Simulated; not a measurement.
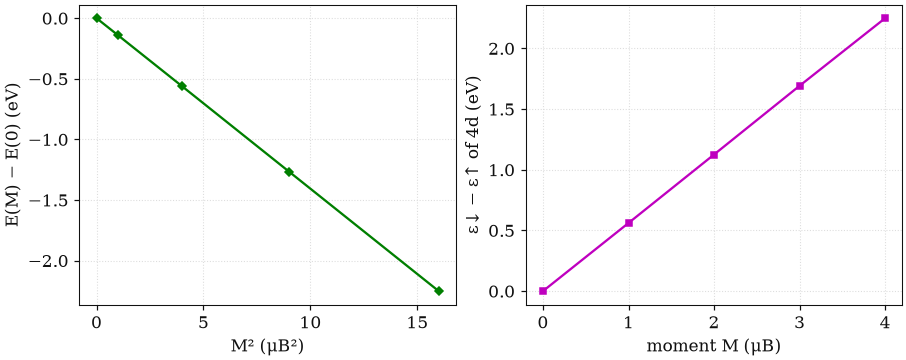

For Nb in [Kr] 4d4 5s1, the spin moment of the 4d shell is fixed at a series of values. Method: scalar-relativistic Kohn-Sham, PBEsol, spin-polarised, spherical densities, finite nucleus; computed with the in-house radial solver. The plot shows the energy and the exchange splitting.

Describe both curves.

The energy falls with the moment, to −2.25 eV at M = 4 μB, the largest moment run, in line with Hund's first rule (at fractional spins the functional's fractional-spin error adds to the fall). A fit E = −I M²/4 gives an exchange integral I of about 0.56 eV, and the exchange splitting grows nearly in proportion to M, to 2.25 eV (0.56 eV per μB).

Time and hardware: 5 timed runs behind this needed 0.2 to 0.28 s of wall time each (median 0.26 s), on one thread (processor not recorded).
